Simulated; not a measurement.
# HfTe2 (model cell, started as fluorite): a soft mode frozen in, part 2 of 3

Which phase does HfTe2 (model cell, started as fluorite) fall into along its unstable mode, and how much energy does it gain?

DFT PBEsol, scalar-relativistic, plane waves, PAW; PAW set soft_1.

So far, highest frequency on the path or at a solved wavevector (cm⁻¹): step 2 (phonons on a q mesh) 145. Also lowest frequency on the path (cm⁻¹): step 2 -108.

The structure was built from a prototype and need not be the compound's stable phase.

## (4) The mode frozen in, largest atomic shift 0.32 Å

The atoms are moved along the unstable eigenvector, the largest shift by 0.32 Å, with the cell fixed.

Input file input.yaml:

```yaml
crystal:
  lattice:
    - [0.0, -3.4941924676, -3.4941924676]
    - [0.0, 3.4941924676, -3.4941924676]
    - [6.9883849353, 0.0, 0.0]
  atoms:
    - { symbol: Hf, position: [0.5, 0.5, 0.5] }
    - { symbol: Hf, position: [0.0, 0.0, 0.0] }
    - { symbol: Te, position: [0.0, 0.5, 0.7042097347] }
    - { symbol: Te, position: [0.5, 0.0, 0.2957902653] }
    - { symbol: Te, position: [0.0, 0.5, 0.2042097347] }
    - { symbol: Te, position: [0.5, 0.0, 0.7957902653] }
kpoints:
  mp_grid: { grid: [8, 8, 6] }
hamiltonian:
  xc: pbesol
  pseudopotentials: { kind: paw, paw: { folder: soft_1 }, xc_functional: pbe }
scf:
  occupations: { method: methfessel_paxton, width: 0.2 }
output:
  forces: true
  stress: true
  eigenvalues: true
  write_density: true
  write_potential: true
  elf: true
  volumetric_format: npy
```

Run with:

```bash
dft run input.yaml --threads 4 --pin off --max-ram 10240MiB --backend cpu --events-out ev --progress --plain --runs-dir out
```

Numbers of over 12 decimals in the logs are rounded to 6 here.

Output:

```text
[...]
Crystal: 6 atoms, lattice volume = 170.648 Å³
Basis set: ecut = 420 eV, 3347 PW (Γ), exchange–correlation on 72×72×96 points (8 copies of the dense FFT grid, shifted against one another)
Bands: 70, of which v1, the nominal top of the filled ones, is band 58 counted from 1 (57 counted from 0)
Symmetry: 16 space group operations
[...]
k-points: 60 of 384
[...]
k-point 0: bands = [... 54 lower, 11.2912, 11.3835, 11.9247, 11.9247, 12.0754, 12.1312, 12.8966, 14.2377, ... 8 higher]
  k-point 1: bands = [... 54 lower, 10.6095, 11.4803, 11.8322, 11.9517, 11.9517, 12.1730, 12.8322, 13.4370, ... 8 higher]
  k-point 2: bands = [... 54 lower, 10.5089, 10.8715, 11.7629, 11.9997, 11.9997, 12.2924, 12.6689, 12.7600, ... 8 higher]
  k-point 59: bands = [... 54 lower, 10.3888, 10.3888, 11.7331, 11.7331, 13.1794, 13.1794, 13.5295, 13.5295, ... 8 higher]
[key lines of the parts left out:]
SCF converged after 10 iterations
Free energy (F): -58806.825133 eV
Fermi energy:    11.978362 eV
P = ⅓ Tr σ = 1.1930 GPa (11.930 kbar)
```

Wall time 21 s (4 threads of Arm Neoverse V1, shared host); peak memory 0.86 GiB; 82 s of CPU time.

Numbers from this step:

* pressure: 1.193 GPa
* energy from the undistorted cell: -44.53 meV/atom

The energy, extrapolated to zero smearing, is -44.53 meV/atom against the undistorted cell.

The run ends at a pressure of 1.19 GPa, with forces up to 0.12 eV/Å.

## (5) Energy along the mode, all amplitudes (two of the runs are shown above)

An imaginary frequency means negative curvature, so the energy should fall and then rise again as anharmonic terms take over.

This step gave:

| Item | Value |
| --- | --- |
| depth at the lowest point sampled | 44.53 meV/atom |
| largest atomic shift at that point | 0.32 Å |

Energy from the parent against largest atomic shift:

```csv
largest atomic shift (Å),energy from the parent (meV/atom)
0.000,0
0.040,-2.78
0.080,-9.73
0.140,-24.5
0.220,-40.4
0.320,-44.5
0.450,-11.3
0.600,78.6
```

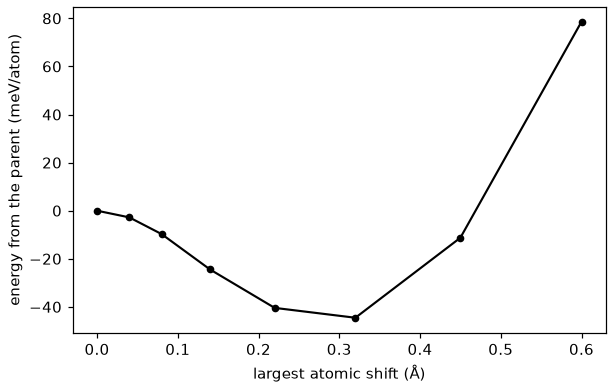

Energy from the parent against largest atomic shift.

Displacement at unit largest shift by atom:

```csv
atom,x (Å),y (Å),z (Å),size
Hf1,0.00,0.00,0.00,0.00
Hf2,0.00,0.00,0.00,0.00
Te3,-1.00,0.00,0.00,1.00
Te4,1.00,0.00,0.00,1.00
Te5,-1.00,0.00,0.00,1.00
Te6,1.00,0.00,0.00,1.00
```

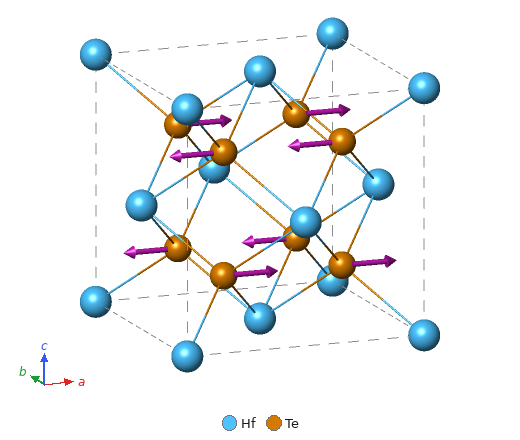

Displacement at unit largest shift as arrows, the longest 1 Å. Some periodic images of atoms are drawn too.

The lowest of the steps tried is at 0.32 Å, 44.5 meV/atom below the parent; the bottom of the well need not coincide with a step.

## (6) Relaxing from the distorted cell

Starting from the lowest point found, all atoms and the cell are let go, so that strain and other modes of the same symmetry can join in.

input.yaml, as its differences from that of step 4:

```diff
@@ -23,5 +23,6 @@
   eigenvalues: true
-  write_density: true
-  write_potential: true
-  elf: true
-  volumetric_format: npy
+relax:
+  adjacent_minimum: "off"
+  f_tol: 0.002
+  max_steps: 120
+  cell: { stress_tol: 0.03 }
```

Output:

```text
[...]
Crystal: 6 atoms, lattice volume = 170.648 Å³
Basis set: ecut = 420 eV, 3347 PW (Γ), exchange–correlation on 72×72×96 points (8 copies of the dense FFT grid, shifted against one another)
Bands: 70, of which v1, the nominal top of the filled ones, is band 58 counted from 1 (57 counted from 0)
Symmetry: 16 space group operations
[...]
k-points: 60 of 384
[...]
SCF iter   1: F=—  HF=-58811.767469 eV  |F-HF|=—  |Δ(HF+E_count)|=         —  Δρ=8.07e-2  dr2=2.84e1  ethr=3.10e-3  ⟨swp⟩=5.9  Hψ=14607  notcnv=0
[...]
SCF iter  10: F=-58806.825133 eV  HF=-58806.825133 eV  |F-HF|=1.08e-8  |Δ(HF+E_count)|=   9.87e-7  S|Δr|=    0.00e0  Δρ=5.18e-6  dr2=8.98e-8  ethr=8.62e-11  ⟨swp⟩=13.2  Hψ=22880  notcnv=0
SCF 1 converged in 10 iterations: F = -58806.825133 eV  dr2 = 8.98e-8
[...]
relax step   1: F+E_penalty+E_count = -58806.82513299 eV  Δ(F+E_penalty+E_count) = +0.000e0 eV  max|allowed force component| = 1.196e-1 eV/Å  Δτ_max = 0.0000 Å  P = +1.193 GPa  Ω = 170.648 Å³  (10 SCF iters, dr2 threshold 1.00e-7 eV, accepted)
Crystal: 6 atoms, lattice volume = 176.011 Å³
Basis set: ecut = 420 eV, 3445 PW (Γ), exchange–correlation on 72×72×96 points (8 copies of the dense FFT grid, shifted against one another)
[...]
SCF iter   8: F=-58806.850523 eV  HF=-58806.850522 eV  |F-HF|=1.02e-7  |Δ(HF+E_count)|=   1.53e-6  S|Δr|=    0.00e0  Δρ=9.99e-6  dr2=1.99e-7  ethr=5.17e-10  ⟨swp⟩=7.5  Hψ=21661  notcnv=0
SCF 2 converged in 8 iterations: F = -58806.850523 eV  dr2 = 1.99e-7
relax step   2: F+E_penalty+E_count = -58806.85052254 eV  Δ(F+E_penalty+E_count) = -2.539e-2 eV  max|allowed force component| = 1.517e-1 eV/Å  Δτ_max = 0.0461 Å  P = -1.204 GPa  Ω = 176.011 Å³  energy of the carried Pulay correction = -1.183e-3 eV  (8 SCF iters, dr2 threshold 6.00e-7 eV, accepted)
Crystal: 6 atoms, lattice volume = 173.387 Å³
Basis set: ecut = 420 eV, 3419 PW (Γ), exchange–correlation on 72×72×96 points (8 copies of the dense FFT grid, shifted against one another)
[...]
SCF iter   8: F=-58806.871710 eV  HF=-58806.871710 eV  |F-HF|=6.37e-8  |Δ(HF+E_count)|=   8.22e-7  S|Δr|=    0.00e0  Δρ=6.37e-6  dr2=1.14e-7  ethr=5.17e-10  ⟨swp⟩=5.6  Hψ=17075  notcnv=0
SCF 3 converged in 8 iterations: F = -58806.871710 eV  dr2 = 1.14e-7
relax step   3: F+E_penalty+E_count = -58806.87170981 eV  Δ(F+E_penalty+E_count) = -2.119e-2 eV  max|allowed force component| = 6.894e-3 eV/Å  Δτ_max = 0.0249 Å  P = +0.005 GPa  Ω = 173.387 Å³  energy of the carried Pulay correction = -6.119e-4 eV  (8 SCF iters, dr2 threshold 6.00e-7 eV, accepted)
[...]
relax step   4: F+E_penalty+E_count = -58806.87273810 eV  Δ(F+E_penalty+E_count) = -1.028e-3 eV  max|allowed force component| = 6.842e-3 eV/Å  Δτ_max = 0.0010 Å  P = +0.038 GPa  Ω = 173.367 Å³  energy of the carried Pulay correction = -6.074e-4 eV  (5 SCF iters, dr2 threshold 2.84e-7 eV, accepted)
[...]
relax step   5: F+E_penalty+E_count = -58806.87276052 eV  Δ(F+E_penalty+E_count) = -2.242e-5 eV  max|allowed force component| = 2.390e-3 eV/Å  Δτ_max = 0.0014 Å  P = +0.009 GPa  Ω = 173.468 Å³  energy of the carried Pulay correction = -6.296e-4 eV  (7 SCF iters, dr2 threshold 7.10e-9 eV, accepted)
[...]
relax step   6: F+E_penalty+E_count = -58806.87275737 eV  Δ(F+E_penalty+E_count) = +3.152e-6 eV  max|allowed force component| = 1.519e-5 eV/Å  Δτ_max = 0.0007 Å  P = +0.000 GPa  Ω = 173.501 Å³  energy of the carried Pulay correction = -6.369e-4 eV  (7 SCF iters, dr2 threshold 3.57e-10 eV, accepted)
Basis set: ecut = 420 eV, 3421 PW (Γ), exchange–correlation on 72×72×100 points (8 copies of the dense FFT grid, shifted against one another)
[...]
SCF iter   8: F=-58806.873377 eV  HF=-58806.873377 eV  |F-HF|=1.46e-11  |Δ(HF+E_count)|=  2.91e-11  S|Δr|=    0.00e0  Δρ=2.93e-8  dr2=4.46e-12  ethr=1.00e-12  ⟨swp⟩=6.0  Hψ=15937  notcnv=0
SCF 7 converged in 8 iterations: F = -58806.873377 eV  dr2 = 4.46e-12
relax step   7: F+E_penalty+E_count = -58806.87337675 eV  Δ(F+E_penalty+E_count) = -6.194e-4 eV  max|allowed force component| = 4.310e-5 eV/Å  Δτ_max = 0.0000 Å  P = -0.001 GPa  Ω = 173.501 Å³  stress off target by 1.10e-3 GPa  SCF on the basis re-selected at this cell (its energy is not comparable with the rows above)  (8 SCF iters)
basis re-selected at this cell: Δ(F+E_penalty+E_count) = -6.194e-4 eV, ΔP = -0.001 GPa vs the last step (what re-selecting the basis moved, of the pressure what is left beyond the Pulay correction that the steps carried, after the strain that the cell walked since its last selection, with what the two solves' SCF thresholds leave and, on support functions, any second-order correction that the steps lacked; it is no measure of the basis error at this ecutwfc). The dense FFT grid was sized anew with the basis: this SCF ran on 36×36×50 points, the steps before it on 36×36×48, so part of this shift can come from that change (see relax.cell in the input reference). [rest of the remark cut]
SCF converged after 8 iterations
[...]
Free energy (F): -58806.873377 eV
[...]
Internal energy: -58806.879893 eV  (E = F + TS)
E sigma→0 (E₀):  -58806.875006 eV
Entropy (-TS):   0.006517 eV (1.086 meV/atom)
Fermi energy:    11.659610 eV
[...]
--- Forces (eV/Å), atoms counted from 1 ---
  atom   1  Hf     0.00000000     0.00000000     0.00000000
  atom   2  Hf     0.00000000     0.00000000     0.00000000
  atom   3  Te    -0.00004310    -0.00000000    -0.00000000
  atom   4  Te     0.00004310     0.00000000    -0.00000000
  atom   5  Te    -0.00004310    -0.00000000     0.00000000
  atom   6  Te     0.00004310     0.00000000     0.00000000
  max |Σ_I F_I| component: 5.20e-18 eV/Å
--- Stress (GPa, compression-positive) ---
       -0.001104       0.000000       0.000000
        0.000000      -0.000434       0.000000
        0.000000      -0.000000      -0.000434
  P = ⅓ Tr σ = -0.0007 GPa (-0.007 kbar)
--- Band table (eV; the first three rows and the last of 60) ---
  k-point 0: bands = [... 54 lower, 10.8751, 11.1309, 11.4002, 11.8291, 11.8291, 11.9843, 12.6602, 13.8035, ... 8 higher]
  k-point 1: bands = [... 54 lower, 10.1955, 11.2201, 11.2985, 11.8461, 11.8461, 12.0217, 12.6043, 13.0257, ... 8 higher]
  k-point 2: bands = [... 54 lower, 10.3168, 10.4535, 11.4807, 11.8711, 11.8711, 12.1285, 12.4027, 12.4618, ... 8 higher]
  k-point 59: bands = [... 54 lower, 10.3272, 10.3272, 11.5411, 11.5411, 12.8041, 12.8041, 13.3131, 13.3131, ... 8 higher]
--- Relaxed structure (6 steps of the walk, 6 accepted, 1 SCFs on fresh bases) ---
  F+E_penalty+E_count = -58806.87337675 eV   max|allowed force component| = 4.310e-5 eV/Å   (the final SCF, on the basis selected at the relaxed cell)
  cell:  # Å, volume = 173.5009 Å³
    - [0, -3.471239, -3.471239]
    - [0, 3.471239, -3.471239]
    - [7.199507, 0, 0.0]
  atoms:
    - { symbol: Hf, position: [0.500000, 0.500000, 0.5] }
    - { symbol: Hf, position: [0, 0, 0] }
    - { symbol: Te, position: [0.0, 0.500000, 0.706792] }
    - { symbol: Te, position: [0.500000, 0.0, 0.293208] }
    - { symbol: Te, position: [0.0, 0.500000, 0.206792] }
    - { symbol: Te, position: [0.500000, 0.0, 0.793208] }
```

The job ended after 1.8 min (4 threads; peak memory 0.91 GiB; 6.9 min of CPU time).

Relaxation path:

```
step  energy less that of the first step (eV)  largest force component (eV/Å)  pressure (GPa)  volume (Å³)
   1                                   0.0000                          0.1196            1.19       170.65
   2                                  -0.0254                          0.1517           -1.20       176.01
   3                                  -0.0466                          0.0069            0.00       173.39
   4                                  -0.0476                          0.0068            0.04       173.37
   5                                  -0.0476                          0.0024            0.01       173.47
   6                                  -0.0476                          0.0000            0.00       173.50
  7*                                  -0.0482                          0.0000            0.00       173.50
```

Relaxation steps marked * repeat the geometry before them on a plane-wave basis chosen anew for their cell, so energy and pressure can jump there.

The run keeps the 16 symmetry operations that it works with, so distortions that break them were not tested.

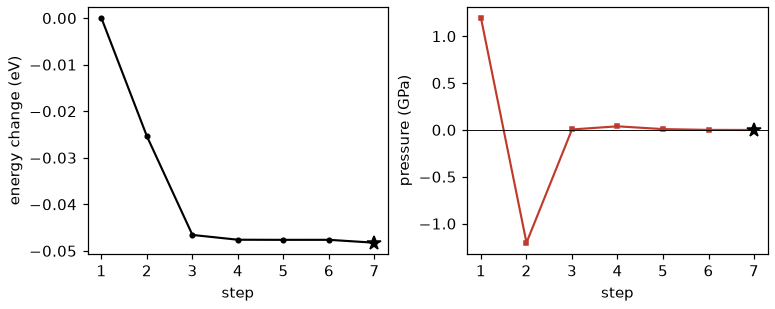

Energy and pressure along the relaxation. Stars mark steps on a basis chosen anew.

```csv
"conventional cell, symmetrised",before,after,change
a (Å),4.942,4.909,-0.7 %
b (Å),4.942,4.909,-0.7 %
c (Å),6.988,7.200,+3.0 %
volume (Å³/atom),28.44,28.92,+1.7 %
```

The atoms that moved most (Å, as changes of fractional coordinates times the final cell):

| atom | dx | dy | dz | length |
| --- | --- | --- | --- | --- |
| Te6 | -0.019 | 0.000 | 0.000 | 0.019 |
| Te5 | 0.019 | 0.000 | 0.000 | 0.019 |
| Te3 | 0.019 | 0.000 | 0.000 | 0.019 |
| Te4 | -0.019 | 0.000 | 0.000 | 0.019 |

Final coordinates:

```xyz
6
Lattice="0.0000 -3.4712 -3.4712 0.0000 3.4712 -3.4712 7.1995 0.0000 0.0000" Properties=species:S:1:pos:R:3 pbc="T T T"
Hf    3.5998    0.0000   -3.4712
Hf    0.0000    0.0000    0.0000
Te    5.0886    1.7356   -1.7356
Te    2.1110   -1.7356   -1.7356
Te    1.4888    1.7356   -1.7356
Te    5.7107   -1.7356   -1.7356
```

This step gave:

* pressure: -6.57e-4 GPa
* volume per atom: 28.92 Å³

The distorted start has space group P4_2/nmc; the relaxation ends in P4_2/nmc.

## (7) The new phase in its own primitive cell

The relaxed structure is symmetrised, reduced to its primitive cell and relaxed tightly, as its phonons need.

input.yaml, the sections that differ from step 6:

```yaml
crystal:
  lattice:
    - [4.9090731422, 0.0, 0.0]
    - [0.0, 4.9090731422, 0.0]
    - [0.0, 0.0, 7.1995072416]
  atoms:
    - { symbol: Hf, position: [0.5, 0.5, 0.5] }
    - { symbol: Hf, position: [0.0, 0.0, 0.0] }
    - { symbol: Te, position: [0.0, 0.5, 0.7067918075] }
    - { symbol: Te, position: [0.5, 0.0, 0.2932081925] }
    - { symbol: Te, position: [0.0, 0.5, 0.2067918075] }
    - { symbol: Te, position: [0.5, 0.0, 0.7932081925] }
relax:
  adjacent_minimum: "off"
  f_tol: 0.001
  max_steps: 60
  cell: { stress_tol: 0.01 }
# kpoints, hamiltonian, scf, output: as in step 6
```

Output:

```text
[...]
Crystal: 6 atoms, lattice volume = 173.501 Å³
Basis set: ecut = 420 eV, 3421 PW (Γ), exchange–correlation on 72×72×100 points (8 copies of the dense FFT grid, shifted against one another)
Bands: 70, of which v1, the nominal top of the filled ones, is band 58 counted from 1 (57 counted from 0)
Symmetry: 16 space group operations
[...]
k-points: 60 of 384
[...]
cell:  # Å, volume = 173.5009 Å³
    - [4.9090731422, 0.0, 0.0]
    - [0.0, 4.9090731422, 0.0]
    - [0.0, 0.0, 7.1995072416]
  atoms:
    - { symbol: Hf, position: [0.5, 0.5, 0.500000] }
    - { symbol: Hf, position: [0.0, 0.0, 0.0] }
    - { symbol: Te, position: [0.0, 0.5, 0.706792] }
    - { symbol: Te, position: [0.5, 0.0, 0.293208] }
    - { symbol: Te, position: [0.0, 0.5, 0.206792] }
    - { symbol: Te, position: [0.5, 0.0, 0.793208] }
[key lines of the parts left out:]
SCF converged after 8 iterations
Free energy (F): -58806.873377 eV
Fermi energy:    11.659609 eV
P = ⅓ Tr σ = -0.0007 GPa (-0.007 kbar)
```

It took 36 s on 4 threads; peak memory 0.9 GiB; 2.3 min of CPU time.

Little changed from the start: no atom moved by 0.005 Å and no cell edge by 0.1 %.

This step gave:

```
pressure : -6.60e-4 GPa
```

The largest force component left is 0.043 meV/Å and the pressure is -0.001 GPa, within the tolerances set. The cell now holds 28.92 Å³/atom.

(Part 2 of 3 ends here.)

[Logs are printed without paths, hosts, clocks, repeated set-up lines and the standing remarks that a program may print on its own settings, such as how far it seeks lower states.]

[Hosts, paths, dates, database ids (printed as entryN), source tags and the programs' standing remarks are cut or masked in the printed files.]
